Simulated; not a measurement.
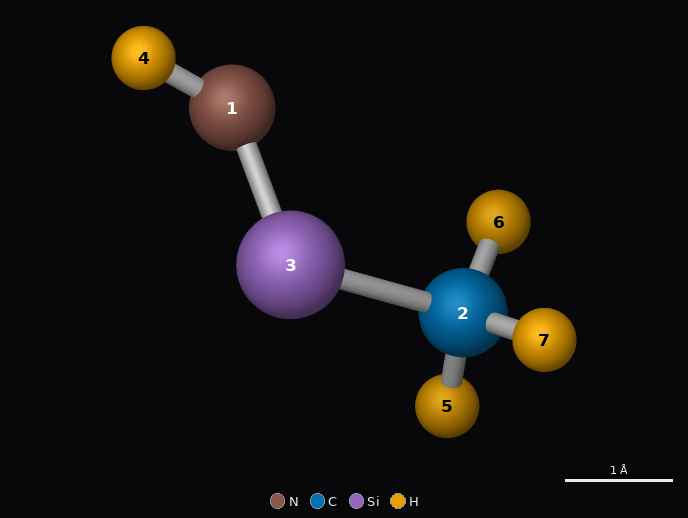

The atoms are numbered. The species is neutral and a spin doublet. The geometry was computed by an optimisation with PBE0-D4/def2-TZVP. No frequency run is at hand to confirm it as a minimum.

Which atoms are bonded, and how long are the bonds?

| bond | length (Å) |
| --- | --- |
| N1–Si3 | 1.598 |
| N1–H4 | 1.008 |
| C2–Si3 | 1.886 |
| C2–H5 | 1.092 |
| C2–H6 | 1.091 |
| C2–H7 | 1.092 |

Run time: the PBE0-D4/def2-TZVP run behind this (7 atoms in its input) took 20 s on 2 threads of Arm Neoverse V2. The host was shared with other jobs. The program was a development build.
